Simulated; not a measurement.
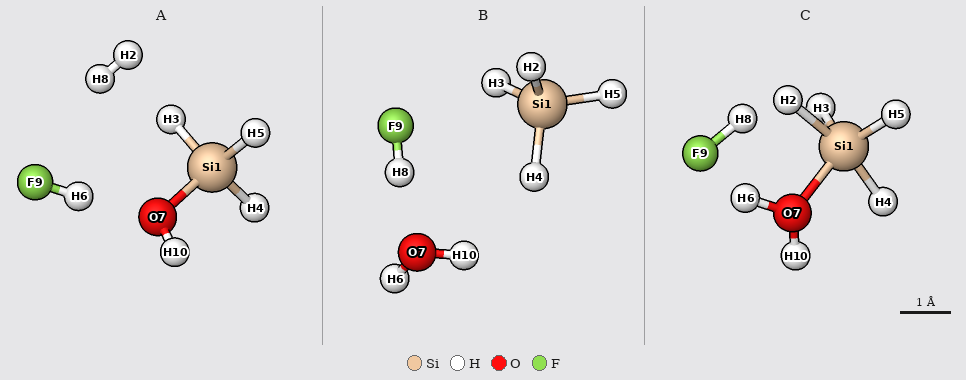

Three geometries of SiH$_{7}$OF: a saddle point and the two minima that it joins, in shuffled order. A ball-and-stick model, seen at a tilt. Sticks join atoms that are closer than about 1.2 times the sum of their covalent radii (a little more with hydrogen).

Stationary points at PBE0-D4/def2-TZVP, single-point energies with CCSD(T)/CBS, CAM-B3LYP-D4, B2PLYP, PBE-QIDH (def2-TZVPP where no basis is named). The energies are electronic, without zero-point or thermal terms, and both ends are the minima reached downhill from the saddle, with any fragments still in contact. CCSD(T)/CBS stands for a frozen-core estimate: MP2 correlation extrapolated from def2-TZVPP and def2-QZVPP, CCSD(T) minus MP2 from the smaller set.

Which frame is the transition state, what reaction does it lead through, and what barrier is to be expected?

Frame C is the saddle point. Counted by bonded pieces, B holds HF + H₂O + SiH₄ and A holds HF + H₂ + SiH₄O. From B over the saddle to A, bonds form: Si1–O7 (4.04 → 1.83 → 1.67 Å), H2–H8 (3.39 → 1.03 → 0.75 Å), H6–F9 (3.12 → 1.34 → 0.94 Å). Bonds break: Si1–H2 (1.48 → 1.73 → 3.61 Å), H6–O7 (0.96 → 1.06 → 1.67 Å), H8–F9 (0.95 → 1.13 → 2.58 Å). The saddle has one imaginary mode, 901i cm⁻¹. With CCSD(T)/CBS the barrier is 35.9 kcal/mol from B and 48.7 kcal/mol from A, and A lies 12.8 kcal/mol below B.

```csv
level,barrier from B (kcal/mol),barrier from A (kcal/mol),A less B (kcal/mol)
CCSD(T)/CBS,35.9,48.7,−12.8
CAM-B3LYP-D4,32.3,44.7,−12.4
B2PLYP,34.5,47.2,−12.7
PBE-QIDH,33.3,45.1,−11.9
```

Against CCSD(T)/CBS, B2PLYP comes closest on the barrier from B (−1.3 kcal/mol) and CAM-B3LYP-D4 misses most (−3.6 kcal/mol).

Cost: 12 of the runs behind this (inputs of 10 atoms) took 1.8 to 57 s of wall time each (median 2.7 s), on 4 threads (processor not recorded). For example: CAM-B3LYP-D4/def2-TZVPP (3 runs), 1.8 to 1.9 s each; PBE0-D4/def2-TZVP vibrational analysis (3 runs), 49 to 57 s each. Each time covers all that its run computed. The program was a development build.
